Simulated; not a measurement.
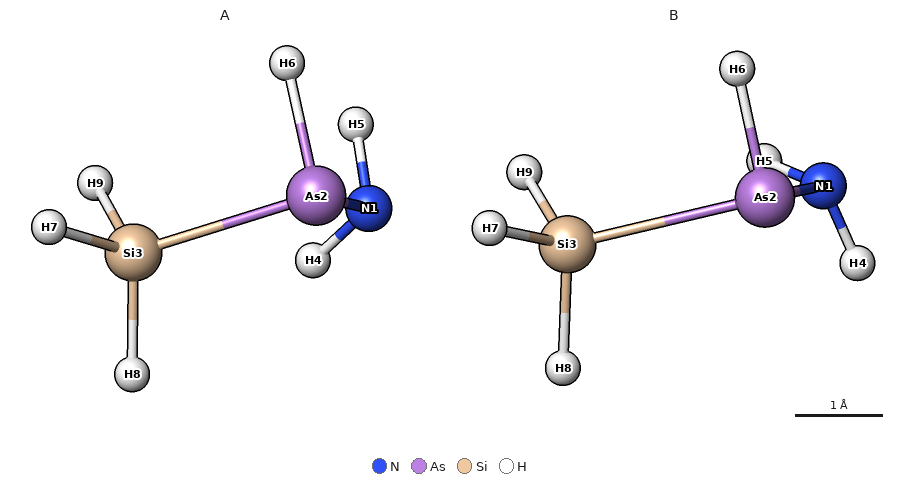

Two geometries of SiAsNH$_{6}$, drawn at one scale. One is the start of a relaxation, the other its converged end. A ball-and-stick model, seen from a free direction.

All numbers below come from RKS B3LYP-D4/def2-SVP. (no spin polarisation; force threshold 0.015 eV/Å; at most 40 steps)

> Which one is relaxed?

Structure B is the relaxed one. The run was meant to prepare an end point of a later path (inversion) calculation, from a guessed geometry; whether the relaxed structure still is that end point isn't judged here. The atom that moves furthest after the best rigid fit is H4 (1.11 Å). By element the largest moves are H 1.11 Å, N 0.29 Å, Si 0.21 Å, As 0.09 Å. Among the contacts that change: As2–Si3 2.312 → 2.402 Å, N1–H5 1.098 → 1.020 Å, Si3–H8 1.429 → 1.494 Å, As2–H6 1.576 → 1.531 Å. Bond angles that change, for instance: N1–As2–Si3 90.4° → 99.2°, As2–N1–H5 107.6° → 114.9°, H8–Si3–H9 113.3° → 107.8°. Among other motions, groups turn about N1–As2 by about 65°. The energy falls by 0.613 eV in 10 accepted moves (11 points after the start). Largest force component: 2.4 eV/Å at the start, 0.0071 eV/Å at the end. The line search rejected the trial step at point 6 of the run, counted from 0. Cost: 59 s on 1 thread of Arm Neoverse V2, on a shared host, peak memory 0.21 GiB.
